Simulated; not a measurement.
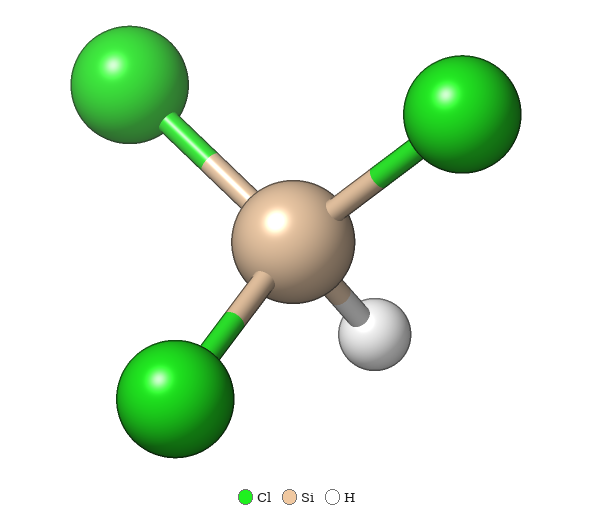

Give the formula.

Cl3HSi, 5 atoms: 3 chlorine, 1 hydrogen and 1 silicon.

Which point group does it belong to?

C3v.

How many atoms are distinct by symmetry?

3: 3 Cl, 1 Si, 1 H.

The parts below concern this one geometry. Atoms keep their numbers from picture to picture. The geometry was computed by an optimisation with PBE0-D4/def2-TZVP. No frequency run is at hand to confirm it as a minimum.

Electronic properties

No frequency run is at hand to confirm it as a minimum. Properties computed with RKS PBE0-D4/def2-TZVPP.

Computed properties:

- HOMO energy (Kohn–Sham orbital): −9.39 eV
- LUMO energy (Kohn–Sham orbital): −0.06 eV
- HOMO–LUMO gap: 9.33 eV

Charges

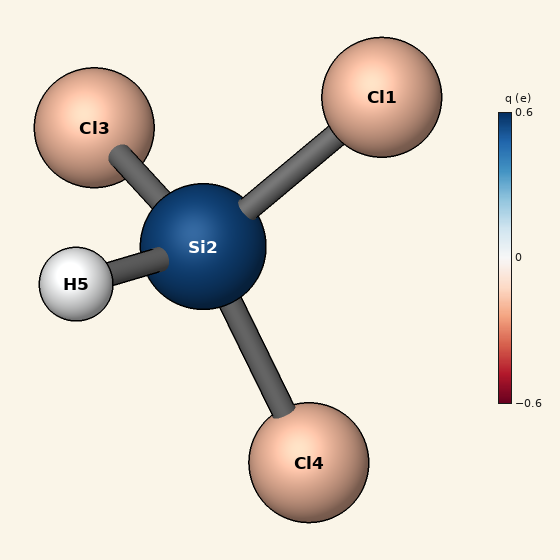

Atoms are coloured by their Mulliken charges. No frequency run is at hand to confirm it as a minimum. Properties computed with RKS PBE0-D4/def2-TZVP.

Give the Mulliken charges atom by atom.

| atom | value (e) |
| --- | --- |
| Cl1 | −0.19 |
| Si2 | 0.55 |
| Cl3 | −0.19 |
| Cl4 | −0.19 |
| H5 | 0.01 |

Dipole moment

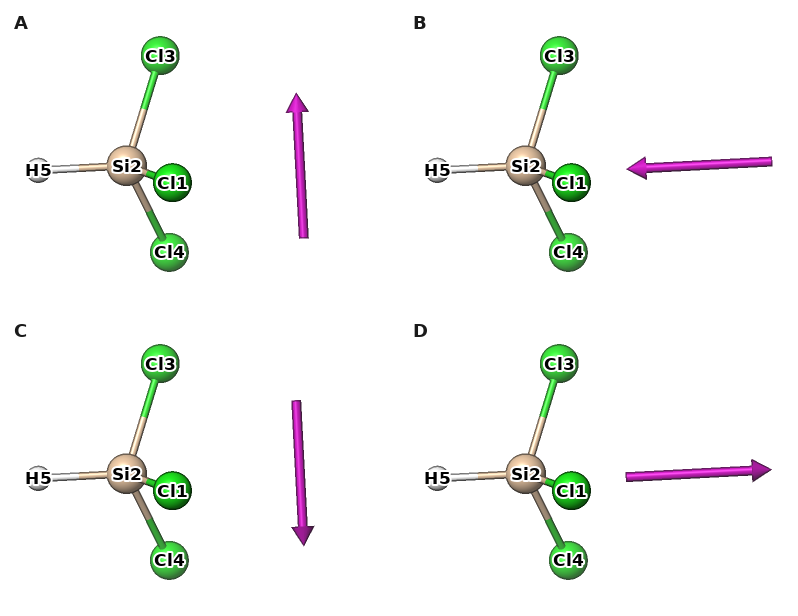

The same molecule four times, each with an arrow. No frequency run is at hand to confirm it as a minimum. Method: RKS PBE0-D4/def2-TZVP.

Which arrow points along the dipole moment, from the negative to the positive end?

B. The dipole moment is 0.78 D; it points from the side of Cl1, Cl3, Cl4 to the side of H5 (the outermost atoms at the two ends).

Mulliken values depend strongly on the basis set and can even reverse the polarity of a bond.

Wall-clock times with 5 atoms in the input: PBE0-D4/def2-TZVPP, 3.1 s; PBE0-D4/def2-TZVP, 17 s. They ran on 2 threads of Arm Neoverse V2. Launch command: `dft run in.yaml --threads 2 --pin off --events-out ev --progress --plain --max-ram 4352MiB`. The times give a sense of scale, and aren't a controlled comparison. The hosts were shared with other jobs. The program was a development build.
